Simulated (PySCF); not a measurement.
# C2H8O2Si: core binding energies at several levels of theory, part 2 of 4

PySCF 2.14.0. Atoms count from 0. Earlier steps stand in the parts before.

### Step 5. Core holes by ΔSCF: PBE0, X2C

The job: settings as JSON, then the geometry in Å.

```
{"job": {"kind": "xps", "xc": "PBE0"}, "charge": 0, "multiplicity": 1}
C      1.358900    -0.972383     0.336931
O      0.712264     0.174251     0.803150
Si    -0.357455     1.090164    -0.085947
C     -2.023592     0.286212    -0.237224
O     -0.582969     2.512433     0.730053
H      0.664429    -1.825857     0.222990
H      2.133651    -1.268934     1.061299
H      1.854424    -0.808597    -0.639155
H      0.268033     1.313598    -1.431008
H     -1.954289    -0.675221    -0.769846
H     -2.722622     0.931878    -0.790587
H     -2.445842     0.097918     0.761904
H      0.211588     2.993220     0.978645
```

Level: delta-SCF UKS PBE0, pcX-2 on the ionised atom, pcseg-1 elsewhere, spin-free X2C.

What it wrote:

```text
ground state, core basis on atom 0 (C), 145 functions
  cycle   1  E = -521.17040308  |g| = 8.46e-01
  cycle   2  E = -520.99600624  |g| = 1.27e+00
  cycle   3  E = -521.30688828  |g| = 8.69e-02
  cycle   4  E = -521.30821765  |g| = 3.94e-02
  cycle   5  E = -521.30859248  |g| = 7.21e-03
  cycle   6  E = -521.30860012  |g| = 3.81e-03
  cycle   7  E = -521.30860373  |g| = 3.39e-04
  E(ground) = -521.30859699 Eh
hole in C 1s of atom 0
  cycle   1  E = -510.04063214  |g| = 1.50e+00
  cycle   2  E = -509.45711439  |g| = 1.76e+00
  cycle   3  E = -510.52661856  |g| = 3.68e-01
  cycle   4  E = -510.55817288  |g| = 2.46e-01
  cycle   5  E = -510.58011952  |g| = 4.13e-02
  cycle   6  E = -510.58076678  |g| = 1.18e-02
  cycle   7  E = -510.58082485  |g| = 4.40e-03
  cycle   8  E = -510.58083632  |g| = 1.64e-03
  cycle   9  E = -510.58083911  |g| = 6.29e-04
  cycle  10  E = -510.58083881  |g| = 2.73e-04
  E(ion) = -510.58087238 Eh   <S^2> = 0.7644   hole on atom = 1.000   binding energy = 291.916 eV
ground state, core basis on atom 1 (O), 145 functions
  cycle   1  E = -521.33952502  |g| = 9.15e-02
  cycle   2  E = -521.33937247  |g| = 4.24e-02
  cycle   3  E = -521.33936418  |g| = 4.35e-02
  cycle   4  E = -521.33967740  |g| = 2.43e-03
  cycle   5  E = -521.33967809  |g| = 5.11e-04
  cycle   6  E = -521.33967873  |g| = 1.25e-04
  E(ground) = -521.33966299 Eh
hole in O 1s of atom 1
  cycle   1  E = -500.77354542  |g| = 2.24e+00
  cycle   2  E = -500.51816423  |g| = 2.08e+00
  cycle   3  E = -501.56497440  |g| = 3.19e-01
  cycle   4  E = -501.58649540  |g| = 1.58e-01
  cycle   5  E = -501.59550983  |g| = 3.68e-02
  cycle   6  E = -501.59596677  |g| = 7.89e-03
  cycle   7  E = -501.59599686  |g| = 1.91e-03
  cycle   8  E = -501.59599877  |g| = 5.75e-04
  cycle   9  E = -501.59599891  |g| = 2.78e-04
  E(ion) = -501.59615299 Eh   <S^2> = 0.7581   hole on atom = 1.000   binding energy = 537.248 eV
ground state, core basis on atom 2 (Si), 156 functions
  cycle   1  E = -521.38927104  |g| = 2.18e-01
  cycle   2  E = -521.38876424  |g| = 8.95e-02
  cycle   3  E = -521.38875829  |g| = 8.63e-02
  cycle   4  E = -521.39009887  |g| = 1.00e-02
  cycle   5  E = -521.39011632  |g| = 1.28e-03
  cycle   6  E = -521.39011676  |g| = 3.43e-04
  E(ground) = -521.39002683 Eh
hole in Si 1s of atom 2
  cycle   1  E = -452.51338755  |g| = 4.39e+00
  cycle   2  E = -452.91294214  |g| = 1.92e+00
  cycle   3  E = -453.36856475  |g| = 6.86e-01
  cycle   4  E = -453.54273138  |g| = 2.92e-01
  cycle   5  E = -453.57234287  |g| = 8.01e-02
  cycle   6  E = -453.57520597  |g| = 1.18e-02
  cycle   7  E = -453.57524998  |g| = 6.51e-03
  cycle   8  E = -453.57526571  |g| = 1.66e-03
  cycle   9  E = -453.57526715  |g| = 3.10e-04
  E(ion) = -453.57518472 Eh   <S^2> = 0.7517   hole on atom = 1.000   binding energy = 1845.336 eV
hole in Si 2p of atom 2
  cycle   1  E = -517.13053136  |g| = 1.23e+00
  cycle   2  E = -517.15075844  |g| = 9.71e-01
  cycle   3  E = -517.41855585  |g| = 2.69e-01
  cycle   4  E = -517.44552181  |g| = 9.18e-02
  cycle   5  E = -517.44834119  |g| = 2.69e-02
  cycle   6  E = -517.44866342  |g| = 6.17e-03
  cycle   7  E = -517.44868018  |g| = 1.58e-03
  cycle   8  E = -517.44868153  |g| = 8.10e-04
  cycle   9  E = -517.44868157  |g| = 1.70e-04
  E(ion) = -517.44861490 Eh   <S^2> = 0.7524   hole on atom = 1.003   binding energy = 107.251 eV
  2p3/2 = 107.084 eV   2p1/2 = 107.703 eV
ground state, core basis on atom 3 (C), 145 functions
  cycle   1  E = -521.30763978  |g| = 6.09e-02
  cycle   2  E = -521.30760439  |g| = 2.74e-02
  cycle   3  E = -521.30763438  |g| = 2.49e-02
  cycle   4  E = -521.30775043  |g| = 2.14e-03
  cycle   5  E = -521.30775259  |g| = 3.65e-04
  E(ground) = -521.30764965 Eh
hole in C 1s of atom 3
  cycle   1  E = -510.10325277  |g| = 1.51e+00
  cycle   2  E = -509.83407181  |g| = 1.52e+00
  cycle   3  E = -510.63340773  |g| = 2.45e-01
  cycle   4  E = -510.65152812  |g| = 1.25e-01
  cycle   5  E = -510.65724412  |g| = 2.15e-02
  cycle   6  E = -510.65742339  |g| = 5.93e-03
  cycle   7  E = -510.65743702  |g| = 2.87e-03
  cycle   8  E = -510.65744285  |g| = 8.72e-04
  cycle   9  E = -510.65744357  |g| = 4.62e-04
  E(ion) = -510.65731001 Eh   <S^2> = 0.7623   hole on atom = 1.000   binding energy = 289.811 eV
ground state, core basis on atom 4 (O), 145 functions
  cycle   1  E = -521.33945716  |g| = 9.09e-02
  cycle   2  E = -521.33936876  |g| = 3.64e-02
  cycle   3  E = -521.33935052  |g| = 3.86e-02
  cycle   4  E = -521.33960103  |g| = 2.43e-03
  cycle   5  E = -521.33960095  |g| = 6.28e-04
  cycle   6  E = -521.33960188  |g| = 1.26e-04
  E(ground) = -521.33940681 Eh
hole in O 1s of atom 4
  cycle   1  E = -500.77069885  |g| = 2.23e+00
  cycle   2  E = -500.65480683  |g| = 1.97e+00
  cycle   3  E = -501.55627502  |g| = 2.68e-01
  cycle   4  E = -501.57105049  |g| = 1.17e-01
  cycle   5  E = -501.57620135  |g| = 2.80e-02
  cycle   6  E = -501.57646242  |g| = 7.89e-03
  cycle   7  E = -501.57649294  |g| = 1.92e-03
  cycle   8  E = -501.57649429  |g| = 5.17e-04
  cycle   9  E = -501.57649443  |g| = 2.06e-04
  E(ion) = -501.57623795 Eh   <S^2> = 0.7577   hole on atom = 1.000   binding energy = 537.783 eV
```

Wall time 74 s (1 thread of Arm Neoverse N1, shared host); peak memory 0.64 GiB.

The holes in one table. −ε is the ground-state orbital energy:

```
       hole  stands for                  environment  ΔSCF (eV; 2p as the shell's mean)  −ε (eV)   ⟨S²⟩
  C1s on C0          C0    methyl carbon bonded to O                             291.92    279.6  0.764
  O1s on O1          O1       oxygen bonded to C, Si                             537.25    522.8  0.758
Si1s on Si2         Si2  silicon bonded to C, 2 O, H                            1845.34   1807.2  0.752
Si2p on Si2         Si2  silicon bonded to C, 2 O, H                             107.29     99.9  0.752
  C1s on C3          C3   methyl carbon bonded to Si                             289.81    277.9  0.762
  O1s on O4          O4       oxygen bonded to Si, H                             537.78    522.9  0.758
```

With the spin-orbit splitting: Si2 2p3/2 107.08, 2p1/2 107.70 eV. The table gives each 2p level as the mean over the whole 2p shell (two parts 2p3/2, one part 2p1/2), which differs a little from the single hole in the log.

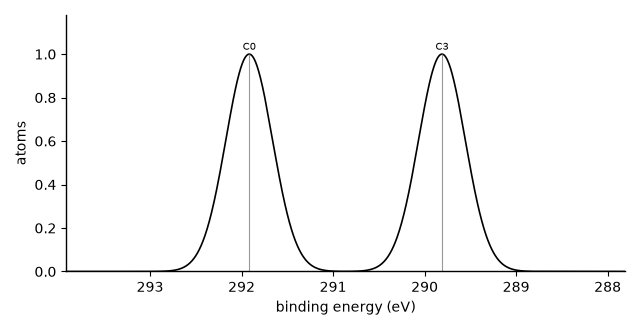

The C1s photoelectron lines, weighted by the number of atoms. Lines are broadened to a width of 0.60 eV (Gaussian).

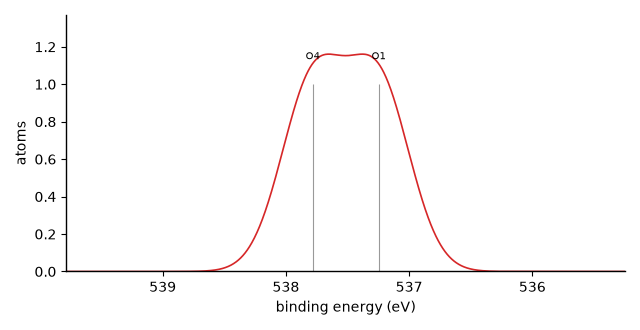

The O1s photoelectron lines, weighted by the number of atoms. Lines are broadened to a width of 0.60 eV (Gaussian).

### Step 6. X-ray photoelectron lines: PBE, X2C

The job, as its differences from that of step 5:

```diff
@@ -1,2 +1,2 @@
-{"job": {"kind": "xps", "xc": "PBE0"}, "charge": 0, "multiplicity": 1}
+{"job": {"kind": "xps", "xc": "PBE"}, "charge": 0, "multiplicity": 1}
 C      1.358900    -0.972383     0.336931
```

Method: delta-SCF UKS PBE, pcX-2 on the ionised atom, pcseg-1 elsewhere, spin-free X2C.

What it wrote:

```text
ground state, core basis on atom 0 (C), 145 functions
  cycle   1  E = -521.05753295  |g| = 1.02e+00
  cycle   2  E = -520.35542766  |g| = 2.11e+00
  cycle   3  E = -521.25816448  |g| = 2.05e-01
  cycle   4  E = -521.26623072  |g| = 9.81e-02
  cycle   5  E = -521.26846035  |g| = 2.27e-02
  cycle   6  E = -521.26854778  |g| = 1.28e-02
  cycle   7  E = -521.26858217  |g| = 1.38e-03
  cycle   8  E = -521.26858037  |g| = 4.06e-04
  E(ground) = -521.26854954 Eh
hole in C 1s of atom 0
  cycle   1  E = -510.01525162  |g| = 1.51e+00
  cycle   2  E = -506.77002421  |g| = 2.76e+00
  cycle   3  E = -510.03769841  |g| = 1.13e+00
  cycle   4  E = -510.48906144  |g| = 4.25e-01
  cycle   5  E = -510.54260053  |g| = 1.99e-01
  cycle   6  E = -510.55441356  |g| = 8.98e-02
  cycle   7  E = -510.55740894  |g| = 1.65e-02
  cycle   8  E = -510.55752745  |g| = 3.51e-03
  cycle   9  E = -510.55753431  |g| = 1.09e-03
  cycle  10  E = -510.55753418  |g| = 5.02e-04
  cycle  11  E = -510.55753499  |g| = 1.33e-04
  E(ion) = -510.55755362 Eh   <S^2> = 0.7616   hole on atom = 1.000   binding energy = 291.461 eV
ground state, core basis on atom 1 (O), 145 functions
  cycle   1  E = -521.29853763  |g| = 1.14e-01
  cycle   2  E = -521.29784328  |g| = 7.24e-02
  cycle   3  E = -521.29749399  |g| = 8.58e-02
  cycle   4  E = -521.29874293  |g| = 5.11e-03
  cycle   5  E = -521.29874730  |g| = 1.51e-03
  cycle   6  E = -521.29874994  |g| = 3.89e-04
  E(ground) = -521.29867981 Eh
hole in O 1s of atom 1
  cycle   1  E = -500.74110056  |g| = 2.25e+00
  cycle   2  E = -499.87792725  |g| = 2.51e+00
  cycle   3  E = -501.47010054  |g| = 5.21e-01
  cycle   4  E = -501.48344371  |g| = 4.56e-01
  cycle   5  E = -501.56155791  |g| = 9.84e-02
  cycle   6  E = -501.56501259  |g| = 2.59e-02
  cycle   7  E = -501.56534813  |g| = 6.21e-03
  cycle   8  E = -501.56536620  |g| = 1.17e-03
  cycle   9  E = -501.56536888  |g| = 2.86e-04
  E(ion) = -501.56554142 Eh   <S^2> = 0.7565   hole on atom = 1.000   binding energy = 536.966 eV
ground state, core basis on atom 2 (Si), 156 functions
  cycle   1  E = -521.34894437  |g| = 2.76e-01
  cycle   2  E = -521.34745301  |g| = 1.21e-01
  cycle   3  E = -521.34532226  |g| = 1.57e-01
  cycle   4  E = -521.34981863  |g| = 2.54e-02
  cycle   5  E = -521.34993264  |g| = 4.01e-03
  cycle   6  E = -521.34993536  |g| = 1.40e-03
  cycle   7  E = -521.34993433  |g| = 2.27e-04
  E(ground) = -521.34979403 Eh
hole in Si 1s of atom 2
  cycle   1  E = -452.50853243  |g| = 4.42e+00
  cycle   2  E = -452.25295433  |g| = 2.48e+00
  cycle   3  E = -452.93893376  |g| = 1.15e+00
  cycle   4  E = -453.46882830  |g| = 5.42e-01
  cycle   5  E = -453.55731039  |g| = 2.21e-01
  cycle   6  E = -453.58022677  |g| = 4.18e-02
  cycle   7  E = -453.58074674  |g| = 2.51e-02
  cycle   8  E = -453.58098047  |g| = 8.80e-03
  cycle   9  E = -453.58101265  |g| = 1.58e-03
  cycle  10  E = -453.58101286  |g| = 3.85e-04
  E(ion) = -453.58088642 Eh   <S^2> = 0.7513   hole on atom = 1.000   binding energy = 1844.086 eV
hole in Si 2p of atom 2
  cycle   1  E = -517.10152715  |g| = 1.24e+00
  cycle   2  E = -516.78736533  |g| = 1.36e+00
  cycle   3  E = -517.33141493  |g| = 4.62e-01
  cycle   4  E = -517.41061531  |g| = 1.86e-01
  cycle   5  E = -517.42215164  |g| = 5.94e-02
  cycle   6  E = -517.42371292  |g| = 2.20e-02
  cycle   7  E = -517.42391394  |g| = 5.29e-03
  cycle   8  E = -517.42392374  |g| = 1.90e-03
  cycle   9  E = -517.42392542  |g| = 3.21e-04
  E(ion) = -517.42381744 Eh   <S^2> = 0.7515   hole on atom = 1.002   binding energy = 106.831 eV
  2p3/2 = 106.668 eV   2p1/2 = 107.296 eV
ground state, core basis on atom 3 (C), 145 functions
  cycle   1  E = -521.26770607  |g| = 7.76e-02
  cycle   2  E = -521.26736844  |g| = 5.28e-02
  cycle   3  E = -521.26748785  |g| = 4.83e-02
  cycle   4  E = -521.26792784  |g| = 6.78e-03
  cycle   5  E = -521.26793936  |g| = 1.11e-03
  cycle   6  E = -521.26794201  |g| = 5.05e-04
  cycle   7  E = -521.26793967  |g| = 1.08e-04
  E(ground) = -521.26778193 Eh
hole in C 1s of atom 3
  cycle   1  E = -510.07509546  |g| = 1.52e+00
  cycle   2  E = -509.25773989  |g| = 1.93e+00
  cycle   3  E = -510.57143300  |g| = 3.81e-01
  cycle   4  E = -510.58362702  |g| = 3.51e-01
  cycle   5  E = -510.63005770  |g| = 5.41e-02
  cycle   6  E = -510.63103017  |g| = 2.59e-02
  cycle   7  E = -510.63127411  |g| = 5.38e-03
  cycle   8  E = -510.63128432  |g| = 1.69e-03
  cycle   9  E = -510.63128670  |g| = 4.67e-04
  E(ion) = -510.63108796 Eh   <S^2> = 0.7601   hole on atom = 1.000   binding energy = 289.439 eV
ground state, core basis on atom 4 (O), 145 functions
  cycle   1  E = -521.29888060  |g| = 1.13e-01
  cycle   2  E = -521.29843085  |g| = 6.04e-02
  cycle   3  E = -521.29800745  |g| = 7.86e-02
  cycle   4  E = -521.29906089  |g| = 4.44e-03
  cycle   5  E = -521.29906480  |g| = 1.94e-03
  cycle   6  E = -521.29906572  |g| = 3.31e-04
  E(ground) = -521.29879936 Eh
hole in O 1s of atom 4
  cycle   1  E = -500.73829599  |g| = 2.24e+00
  cycle   2  E = -498.34218483  |g| = 2.78e+00
  cycle   3  E = -501.14066403  |g| = 9.64e-01
  cycle   4  E = -501.41757809  |g| = 5.78e-01
  cycle   5  E = -501.52996907  |g| = 2.03e-01
  cycle   6  E = -501.54438222  |g| = 6.80e-02
  cycle   7  E = -501.54653070  |g| = 1.33e-02
  cycle   8  E = -501.54661270  |g| = 3.30e-03
  cycle   9  E = -501.54661753  |g| = 1.20e-03
  cycle  10  E = -501.54661880  |g| = 4.05e-04
  E(ion) = -501.54626040 Eh   <S^2> = 0.7562   hole on atom = 1.000   binding energy = 537.494 eV
```

Run time: 42 s. Hardware: 1 thread of Arm Neoverse N1, shared host; peak memory 0.64 GiB.

The holes in one table. −ε is the ground-state orbital energy:

```
       hole  stands for                  environment  ΔSCF (eV; 2p as the shell's mean)  −ε (eV)   ⟨S²⟩
  C1s on C0          C0    methyl carbon bonded to O                             291.46    270.4  0.762
  O1s on O1          O1       oxygen bonded to C, Si                             536.97    510.4  0.756
Si1s on Si2         Si2  silicon bonded to C, 2 O, H                            1844.09   1784.0  0.751
Si2p on Si2         Si2  silicon bonded to C, 2 O, H                             106.88     94.4  0.752
  C1s on C3          C3   methyl carbon bonded to Si                             289.44    268.7  0.760
  O1s on O4          O4       oxygen bonded to Si, H                             537.49    510.5  0.756
```

With the spin-orbit splitting: Si2 2p3/2 106.67, 2p1/2 107.30 eV. The table gives each 2p level as the mean over the whole 2p shell (two parts 2p3/2, one part 2p1/2), which differs a little from the single hole in the log.

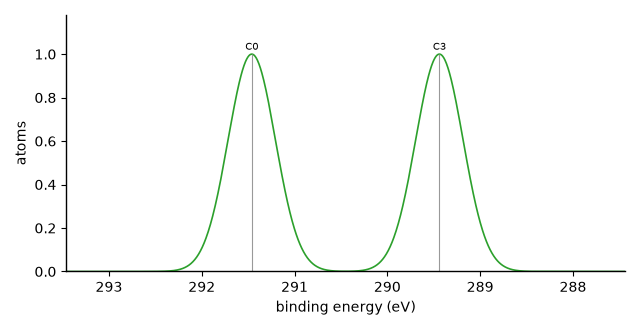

The C1s photoelectron lines, weighted by the number of atoms. Lines are broadened to a width of 0.60 eV (Gaussian).

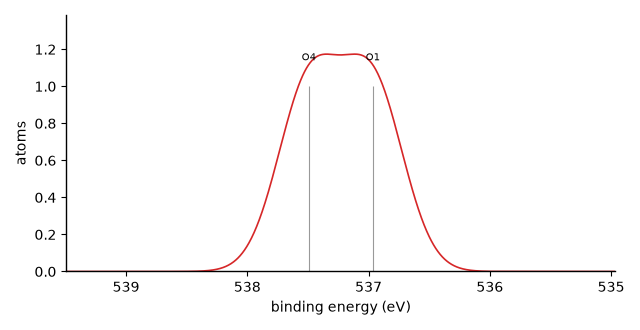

The O1s photoelectron lines, weighted by the number of atoms. Lines are broadened to a width of 0.60 eV (Gaussian).

(Continued in part 3 of 4.)
